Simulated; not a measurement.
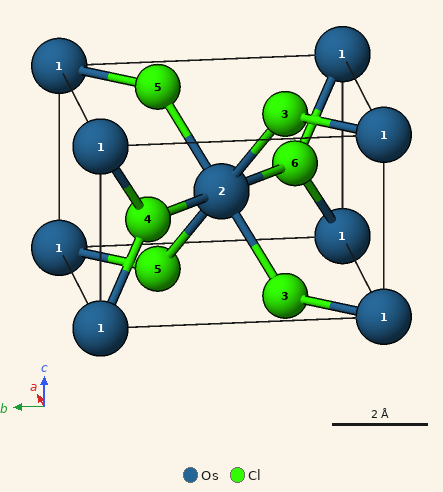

Fig. 1: The starting structure (ball-and-stick view of the cell of the calculation, seen at an oblique angle; atoms are numbered from 1 in the order of the input). Near neighbours in the crystal (not all of them lie inside the picture): Os has 6 Cl at 2.59 to 2.61 Å; Cl has 3 Os at 2.59 to 2.61 Å.

OsCl₂: geometry relaxation (part 1 of 3)

- system: OsCl₂ (P4₂/mnm, 6 atoms in the cell)
- method: DFT, PBE, plane waves, PAW, U = 4.06 eV, J = 0.51 eV on Os d, spin-polarised

The structure is a generated one, with these elements put on the sites of a known structure type; it need not be a known phase. Figures and captions count atoms from 1; the log counts them from 0 in places.

### Log
```
Os: projections on atomic orbitals take those of the free atom [Kr 4d10 4f14] 5s2 5p6 5d6 6s2, of charge +0.00 (hamiltonian.pseudopotentials.projection_atoms); the dataset's partial waves leave at most 7.8e-5 of an orbital's norm unspanned inside its sphere
Cl: projections on atomic orbitals take those of the free atom [Ne] 3s2 3p5, of charge +0.00 (hamiltonian.pseudopotentials.projection_atoms); the dataset's partial waves leave at most 2.1e-7 of an orbital's norm unspanned inside its sphere
band count auto-derived: 40 (N_el = 60.0; filled up to band 30; 36 by the electrons, moments and atoms)
Engine: dft, x86_64-unknown-linux-gnu
Pseudopotentials: kind: paw
Pseudopotential: Os, paw, valence charge 16, recommended cutoff 420 eV (normal), Os.paw
Pseudopotential: Cl, paw, valence charge 7, recommended cutoff 420 eV (normal), Cl.paw
Functional definition: PBE
  parameter kappa = 0.804
  parameter beta = 0.06672455060314922
  exchange = pbe_x(kappa = kappa, mu = beta*pi^2/3)
  correlation = pbe_c(beta = beta)
Crystal: 6 atoms, lattice volume = 145.220 Å³
Basis set: ecut = 420 eV, 2841 PW (Γ), exchange–correlation on 90×90×54 points (8 copies of the dense FFT grid, shifted against one another)
Bands: 40, of which v1, the nominal top of the filled ones, is band 30 counted from 1 (29 counted from 0)
Symmetry: 16 space group operations
Space group: P42/mnm (ITA 136), of the structure as read, at distance tolerance 5.3e-5 Å
k-points: 9 of 45
Non-local potential: Os, projectors of the file, l = 0: 3, l = 1: 2, l = 2: 2, l = 3: 1
Non-local potential: Cl, projectors of the file, l = 0: 2, l = 1: 2, l = 2: 2
PAW form: soft (Blöchl's): semilocal exchange-correlation on the pseudo side does not see the compensation charge
PAW one-centre angular grid: Os, 590 points (default); XC on 64 Gauss nodes
PAW one-centre angular grid: Cl, 110 points (default); XC on 64 Gauss nodes
Initial density: superposition of atomic densities (chi_scale 0.1, normalization cell, long waves kept (reshape's long-wave potential 0.01 eV rms))
Initial wavefunctions: pseudopotential atomic-orbital guess
Functional: x = pbe(κ = 0.804, μ = 0.2195149727645171), c = pbe(β = 0.06672455060314922)
spin=Collinear: Kerker preconditioning applied to the charge; magnetization (m = ρ↑ − ρ↓) channel mixes plain (no charge-response kernel on spin).
SCF iter   1: F=—  HF=-27088.892562 eV  |F-HF|=—  |Δ(HF+E_count)|=         —  Δρ=5.30e-2 (↑5.30e-2 ↓5.30e-2)  dr2=2.88e1  dr2_m=0.00e0  M=0.000 μB ∫|m|=0.000 μB  β_m=0.30  ethr=3.10e-3  ⟨swp⟩=6.2  Hψ=1414  notcnv=0  defer=1
SCF iter   2: F=—  HF=-27084.687358 eV  |F-HF|=—  |Δ(HF+E_count)|=    4.21e0  S|Δr|=    0.00e0  Δρ=2.92e-2 (↑2.92e-2 ↓2.92e-2)  dr2=3.99e0  dr2_m=0.00e0  M=0.000 μB ∫|m|=0.000 μB  β_m=0.38  ethr=3.10e-3  ⟨swp⟩=3.3  Hψ=709  notcnv=0  defer=39
SCF iter   3: F=—  HF=-27078.002763 eV  |F-HF|=—  |Δ(HF+E_count)|=    1.32e1  S|Δr|=    5.15e1  Δρ=7.36e-2 (↑7.36e-2 ↓6.93e-2)  dr2=5.35e-1  dr2_m=6.45e0  M=8.000 μB ∫|m|=8.000 μB  ethr=3.10e-3  ⟨swp⟩=2.0  Hψ=524  notcnv=0  defer=43
Mixer restart at iter 3: flushing history
SCF iter   4: F=—  HF=-27082.826420 eV  |F-HF|=—  |Δ(HF+E_count)|=         —  Δρ=3.28e-2 (↑2.56e-2 ↓3.28e-2)  dr2=2.88e-1  dr2_m=1.05e0  M=4.268 μB ∫|m|=4.353 μB  β_m=0.38  ethr=8.92e-4  ⟨swp⟩=4.0  Hψ=1811  notcnv=0  defer=62
SCF iter   5: F=—  HF=-27084.239451 eV  |F-HF|=—  |Δ(HF+E_count)|=    1.41e0  S|Δr|=    0.00e0  Δρ=2.96e-2 (↑2.05e-2 ↓2.96e-2)  dr2=2.93e-1  dr2_m=7.27e-1  M=3.786 μB ∫|m|=3.907 μB  β_m=0.69  ethr=4.81e-4  ⟨swp⟩=2.2  Hψ=965  notcnv=0  defer=63
SCF iter   6: F=—  HF=-27086.464901 eV  |F-HF|=—  |Δ(HF+E_count)|=    2.23e0  S|Δr|=    0.00e0  Δρ=9.28e-3 (↑9.28e-3 ↓8.12e-3)  dr2=1.87e-1  dr2_m=4.55e-2  M=3.920 μB ∫|m|=4.018 μB  β_m=0.68  ethr=4.81e-4  ⟨swp⟩=2.7  Hψ=1362  notcnv=0  defer=62
SCF iter   7: F=—  HF=-27086.554552 eV  |F-HF|=—  |Δ(HF+E_count)|=   8.97e-2  S|Δr|=    0.00e0  Δρ=6.33e-3 (↑6.33e-3 ↓4.63e-3)  dr2=3.94e-2  dr2_m=2.22e-2  M=4.003 μB ∫|m|=4.099 μB  β_m=0.84  ethr=3.11e-4  ⟨swp⟩=2.8  Hψ=1295  notcnv=0  defer=70
SCF iter   8: F=—  HF=-27086.667962 eV  |F-HF|=—  |Δ(HF+E_count)|=   1.13e-1  S|Δr|=    0.00e0  Δρ=4.29e-3 (↑4.29e-3 ↓1.82e-3)  dr2=1.61e-2  dr2_m=8.69e-3  M=4.000 μB ∫|m|=4.087 μB  β_m=0.92  ethr=6.56e-5  ⟨swp⟩=2.5  Hψ=1322  notcnv=0  defer=70
SCF iter   9: F=—  HF=-27086.721547 eV  |F-HF|=—  |Δ(HF+E_count)|=   5.36e-2  S|Δr|=    0.00e0  Δρ=4.03e-3 (↑4.03e-3 ↓1.12e-3)  dr2=9.23e-3  dr2_m=7.38e-3  M=4.000 μB ∫|m|=4.049 μB  β_m=0.96  ethr=2.68e-5  ⟨swp⟩=2.6  Hψ=1471  notcnv=0  defer=64
SCF iter  10: F=—  HF=-27086.754534 eV  |F-HF|=—  |Δ(HF+E_count)|=   3.30e-2  S|Δr|=    0.00e0  Δρ=1.64e-3 (↑1.64e-3 ↓7.04e-4)  dr2=1.90e-3  dr2_m=1.11e-3  M=4.000 μB ∫|m|=4.017 μB  β_m=0.87  ethr=1.54e-5  ⟨swp⟩=2.5  Hψ=1434  notcnv=0  defer=65
SCF iter  11: F=—  HF=-27086.757194 eV  |F-HF|=—  |Δ(HF+E_count)|=   2.66e-3  S|Δr|=    0.00e0  Δρ=6.65e-4 (↑6.65e-4 ↓2.73e-4)  dr2=1.65e-4  dr2_m=2.62e-4  M=4.000 μB ∫|m|=4.020 μB  β_m=0.93  ethr=3.16e-6  ⟨swp⟩=2.1  Hψ=1426  notcnv=0  defer=65
SCF iter  12: F=—  HF=-27086.758424 eV  |F-HF|=—  |Δ(HF+E_count)|=   1.23e-3  S|Δr|=    0.00e0  Δρ=1.45e-4 (↑1.45e-4 ↓9.63e-5)  dr2=1.88e-5  dr2_m=1.12e-5  M=4.001 μB ∫|m|=4.017 μB  β_m=0.96  ethr=2.74e-7  ⟨swp⟩=2.4  Hψ=1319  notcnv=0  defer=65
SCF iter  13: F=—  HF=-27086.758467 eV  |F-HF|=—  |Δ(HF+E_count)|=   4.29e-5  S|Δr|=    0.00e0  Δρ=5.52e-5 (↑5.52e-5 ↓2.89e-5)  dr2=2.34e-6  dr2_m=1.54e-6  M=4.001 μB ∫|m|=4.018 μB  β_m=0.98  ethr=3.14e-8  ⟨swp⟩=2.1  Hψ=1197  notcnv=0  defer=65
SCF iter  14: F=—  HF=-27086.758467 eV  |F-HF|=—  |Δ(HF+E_count)|=   4.51e-7  S|Δr|=    0.00e0  Δρ=6.66e-5 (↑6.66e-5 ↓9.98e-6)  dr2=2.76e-6  dr2_m=1.53e-6  M=4.001 μB ∫|m|=4.018 μB  β_m=0.99  ethr=3.91e-9  ⟨swp⟩=2.3  Hψ=1136  notcnv=0  defer=65
SCF iter  15: F=—  HF=-27086.758474 eV  |F-HF|=—  |Δ(HF+E_count)|=   7.56e-6  S|Δr|=    0.00e0  Δρ=1.85e-5 (↑1.85e-5 ↓4.28e-6)  dr2=2.35e-7  dr2_m=1.11e-7  M=4.001 μB ∫|m|=4.018 μB  β_m=0.99  ethr=3.91e-9  ⟨swp⟩=2.0  Hψ=1171  notcnv=0  defer=65
SCF iter  16: F=—  HF=-27086.758475 eV  |F-HF|=—  |Δ(HF+E_count)|=   5.27e-7  S|Δr|=    0.00e0  Δρ=6.34e-6 (↑6.34e-6 ↓4.75e-7)  dr2=2.67e-8  dr2_m=1.35e-8  M=4.001 μB ∫|m|=4.018 μB  β_m=1.00  ethr=1.67e-10  ⟨swp⟩=2.9  Hψ=1552  notcnv=0
SCF iter  17: F=-27086.758475 eV  HF=-27086.758475 eV  |F-HF|=6.11e-10  |Δ(HF+E_count)|=   7.14e-8  S|Δr|=    0.00e0  Δρ=3.95e-7 (↑3.95e-7 ↓2.70e-7)  dr2=8.72e-10  dr2_m=5.37e-11  M=4.001 μB ∫|m|=4.018 μB  ethr=4.45e-11  ⟨swp⟩=2.7  Hψ=1502  notcnv=0
SCF 1 converged in 17 iterations: F = -27086.758475 eV  dr2 = 8.72e-10
  greatest PAW one-centre occupation: 1.000 electrons in one spin orbital (limit 2), on the Os atom at site 1 (counted from 0), in its partial waves of l = 1
the input gives no starting moments: this run first made a single point of its starting geometry. This run's own SCFs start from that state's density, with starting moments (1.45, 1.45, 0.07, 0.07, 0.07, 0.07 Bohr magnetons, atom by atom).
Initial density: read from a saved state, or passed on in memory by an earlier SCF of this step, an earlier step, the calling program or the single point that the run made first
Stability of the state it starts from, as read at its close in the collinear treatment: not read, because cold or Methfessel-Paxton smearing, or corrected tetrahedra, fill the levels in a way that the test cannot read (fill_not_monotonic); nothing settles its magnetic order
Starting moments: Σ|m| = 3.18 μB on 6 of 6 sites; this step starts from the density that it was given
spin=Collinear: Kerker preconditioning applied to the charge; magnetization (m = ρ↑ − ρ↓) channel mixes plain (no charge-response kernel on spin).
iter 1 solved again at ethr=2.14e-7 eV; its pass at ethr=3.10e-3 eV (dr2=1.29e-4 eV) is discarded
SCF iter   1: F=—  HF=-27086.758473 eV  |F-HF|=—  |Δ(HF+E_count)|=         —  Δρ=5.30e-7 (↑4.67e-7 ↓5.30e-7)  dr2=1.53e-9  dr2_m=8.43e-11  M=4.001 μB ∫|m|=4.018 μB  β_m=0.30  ethr=2.14e-7  ⟨swp⟩=3.0  Hψ=4923  notcnv=0
eigensolver tolerance schedule: the retry pair's looser diagonalisation over-reported the residual by 84130.27 of it (diagonalisation noise at an unbounded share of the residual, at the tolerance the schedule requests for it); recorded, not acted on — ethr = c·dr2/N_el stays at c = 1.0e-1
SCF iter   2: F=—  HF=-27086.758475 eV  |F-HF|=—  |Δ(HF+E_count)|=   2.22e-6  S|Δr|=    0.00e0  Δρ=3.43e-7 (↑3.43e-7 ↓2.61e-7)  dr2=6.67e-10  dr2_m=3.76e-11  M=4.001 μB ∫|m|=4.018 μB  β_m=0.39  ethr=2.55e-12  ⟨swp⟩=9.6  Hψ=4186  notcnv=0
SCF iter   3: F=-27086.758475 eV  HF=-27086.758475 eV  |F-HF|=3.67e-10  |Δ(HF+E_count)|=  2.29e-10  S|Δr|=    0.00e0  Δρ=2.62e-7 (↑2.62e-7 ↓2.05e-7)  dr2=4.79e-10  dr2_m=2.16e-11  M=4.001 μB ∫|m|=4.018 μB  ethr=1.11e-12  ⟨swp⟩=4.0  Hψ=2908  notcnv=0
SCF 2 converged in 3 iterations: F = -27086.758475 eV  dr2 = 4.79e-10
relax step   1: F+E_penalty+E_count = -27086.75847474 eV  Δ(F+E_penalty+E_count) = +0.000e0 eV  max|allowed force component| = 8.766e-1 eV/Å  Δτ_max = 0.0000 Å  P = -4.447 GPa  Ω = 145.220 Å³  (3 SCF iters, dr2 threshold 1.00e-7 eV, accepted)
Crystal: 6 atoms, lattice volume = 134.848 Å³
Basis set: ecut = 420 eV, 2629 PW (Γ), exchange–correlation on 90×90×54 points (8 copies of the dense FFT grid, shifted against one another)
Initial density: handed on by an earlier stage of this run
Initial wavefunctions: those handed on with the density
spin=Collinear: Kerker preconditioning applied to the charge; magnetization (m = ρ↑ − ρ↓) channel mixes plain (no charge-response kernel on spin).
iter 1 solved again at ethr=2.23e-4 eV; its pass at ethr=3.10e-3 eV (dr2=1.34e-1 eV) is discarded
SCF iter   1: F=—  HF=-27087.478609 eV  |F-HF|=—  |Δ(HF+E_count)|=         —  Δρ=6.95e-3 (↑5.90e-3 ↓6.95e-3)  dr2=1.35e-1  dr2_m=1.60e-2  M=4.000 μB ∫|m|=4.012 μB  β_m=0.30  ethr=2.23e-4  ⟨swp⟩=2.1  Hψ=3764  notcnv=0
SCF iter   2: F=—  HF=-27087.482135 eV  |F-HF|=—  |Δ(HF+E_count)|=   3.53e-3  S|Δr|=    0.00e0  Δρ=5.10e-3 (↑4.43e-3 ↓5.10e-3)  dr2=7.19e-2  dr2_m=9.43e-3  M=4.000 μB ∫|m|=4.012 μB  β_m=0.65  ethr=2.23e-4  ⟨swp⟩=1.3  Hψ=728  notcnv=0
SCF iter   3: F=—  HF=-27087.489371 eV  |F-HF|=—  |Δ(HF+E_count)|=   7.24e-3  S|Δr|=    0.00e0  Δρ=8.24e-4 (↑8.24e-4 ↓7.45e-4)  dr2=3.97e-3  dr2_m=2.41e-4  M=4.000 μB ∫|m|=4.011 μB  β_m=0.82  ethr=1.20e-4  ⟨swp⟩=2.4  Hψ=1219  notcnv=0
SCF iter   4: F=—  HF=-27087.489703 eV  |F-HF|=—  |Δ(HF+E_count)|=   3.32e-4  S|Δr|=    0.00e0  Δρ=2.49e-4 (↑2.49e-4 ↓2.41e-4)  dr2=6.47e-4  dr2_m=8.13e-6  M=4.000 μB ∫|m|=4.011 μB  β_m=0.91  ethr=6.62e-6  ⟨swp⟩=2.5  Hψ=1324  notcnv=0  defer=6
SCF iter   5: F=—  HF=-27087.489962 eV  |F-HF|=—  |Δ(HF+E_count)|=   2.59e-4  S|Δr|=    0.00e0  Δρ=8.64e-5 (↑7.72e-5 ↓8.64e-5)  dr2=6.18e-5  dr2_m=7.64e-7  M=4.000 μB ∫|m|=4.010 μB  β_m=0.96  ethr=1.08e-6  ⟨swp⟩=2.0  Hψ=991  notcnv=0  defer=6
SCF iter   6: F=—  HF=-27087.490030 eV  |F-HF|=—  |Δ(HF+E_count)|=   6.80e-5  S|Δr|=    0.00e0  Δρ=3.69e-5 (↑3.69e-5 ↓2.92e-5)  dr2=9.17e-6  dr2_m=2.22e-7  M=4.000 μB ∫|m|=4.010 μB  β_m=0.98  ethr=1.03e-7  ⟨swp⟩=2.0  Hψ=970  notcnv=0  defer=6
SCF iter   7: F=—  HF=-27087.490044 eV  |F-HF|=—  |Δ(HF+E_count)|=   1.42e-5  S|Δr|=    0.00e0  Δρ=1.00e-5 (↑9.83e-6 ↓1.00e-5)  dr2=6.95e-7  dr2_m=1.87e-8  M=4.000 μB ∫|m|=4.010 μB  β_m=0.99  ethr=1.53e-8  ⟨swp⟩=2.0  Hψ=1041  notcnv=0  defer=6
SCF iter   8: F=-27087.490045 eV  HF=-27087.490045 eV  |F-HF|=7.34e-8  |Δ(HF+E_count)|=   1.43e-6  S|Δr|=    0.00e0  Δρ=2.61e-6 (↑2.61e-6 ↓2.48e-6)  dr2=4.45e-8  dr2_m=6.37e-10  M=4.000 μB ∫|m|=4.010 μB  ethr=1.00e-9  ⟨swp⟩=11.9  Hψ=4840  notcnv=0
SCF 3 converged in 8 iterations: F = -27087.490045 eV  dr2 = 4.45e-8
relax step   2: F+E_penalty+E_count = -27087.49004542 eV  Δ(F+E_penalty+E_count) = -7.316e-1 eV  max|allowed force component| = 2.287e-1 eV/Å  Δτ_max = 0.1227 Å  P = +2.201 GPa  Ω = 134.848 Å³  energy of the carried Pulay correction = +1.305e-3 eV  (8 SCF iters, dr2 threshold 6.00e-7 eV, accepted)
[... from here on the SCF iterations and repeated set-up lines of each step are left out, up to the last step ...]
SCF 4 converged in 7 iterations: F = -27087.751968 eV  dr2 = 1.39e-7
relax step   3: F+E_penalty+E_count = -27087.75196786 eV  Δ(F+E_penalty+E_count) = -2.619e-1 eV  max|allowed force component| = 4.197e-1 eV/Å  Δτ_max = 0.1001 Å  P = +4.380 GPa  Ω = 143.182 Å³  energy of the carried Pulay correction = +2.490e-4 eV  (7 SCF iters, dr2 threshold 6.00e-7 eV, accepted)
SCF 5 converged in 8 iterations: F = -27087.937762 eV  dr2 = 5.97e-8
relax step   4: F+E_penalty+E_count = -27087.93776192 eV  Δ(F+E_penalty+E_count) = -1.858e-1 eV  max|allowed force component| = 1.005e-1 eV/Å  Δτ_max = 0.0033 Å  P = -0.130 GPa  Ω = 156.627 Å³  energy of the carried Pulay correction = -1.332e-3 eV  (8 SCF iters, dr2 threshold 6.00e-7 eV, accepted)
SCF 6 converged in 6 iterations: F = -27087.962648 eV  dr2 = 2.99e-7
relax step   5: F+E_penalty+E_count = -27087.96264839 eV  Δ(F+E_penalty+E_count) = -2.489e-2 eV  max|allowed force component| = 5.019e-2 eV/Å  Δτ_max = 0.0212 Å  P = +0.117 GPa  Ω = 161.082 Å³  energy of the carried Pulay correction = -1.825e-3 eV  (6 SCF iters, dr2 threshold 6.00e-7 eV, accepted)
SCF 7 converged in 7 iterations: F = -27087.968025 eV  dr2 = 3.35e-8
relax step   6: F+E_penalty+E_count = -27087.96802514 eV  Δ(F+E_penalty+E_count) = -5.377e-3 eV  max|allowed force component| = 2.147e-2 eV/Å  Δτ_max = 0.0178 Å  P = +0.035 GPa  Ω = 164.759 Å³  energy of the carried Pulay correction = -2.221e-3 eV  (7 SCF iters, dr2 threshold 1.57e-7 eV, accepted)
SCF 8 converged in 6 iterations: F = -27087.968501 eV  dr2 = 2.64e-8
relax step   7: F+E_penalty+E_count = -27087.96850120 eV  Δ(F+E_penalty+E_count) = -4.761e-4 eV  max|allowed force component| = 1.042e-3 eV/Å  Δτ_max = 0.0070 Å  P = +0.021 GPa  Ω = 165.687 Å³  energy of the carried Pulay correction = -2.320e-3 eV  (6 SCF iters, dr2 threshold 4.03e-8 eV, accepted)
SCF 9 converged in 8 iterations: F = -27087.986818 eV  dr2 = 1.11e-11
relax step   8: F+E_penalty+E_count = -27087.98681804 eV  Δ(F+E_penalty+E_count) = -1.832e-2 eV  max|allowed force component| = 1.226e-3 eV/Å  Δτ_max = 0.0000 Å  P = +0.246 GPa  Ω = 165.687 Å³  stress off target by 3.33e-1 GPa  SCF on the basis re-selected at this cell (its energy is not comparable with the rows above)  (8 SCF iters)
SCF 10 converged in 7 iterations: F = -27087.993306 eV  dr2 = 4.15e-8
```

Run time: the run behind this (6 atoms in its input) took 83 s of wall time on one thread (processor not recorded). Launch command: `dft run input.yaml --threads 1 --pin off --max-ram 2560MiB --backend cpu --events-out ev --progress --plain --runs-dir out`. The program was a development build.
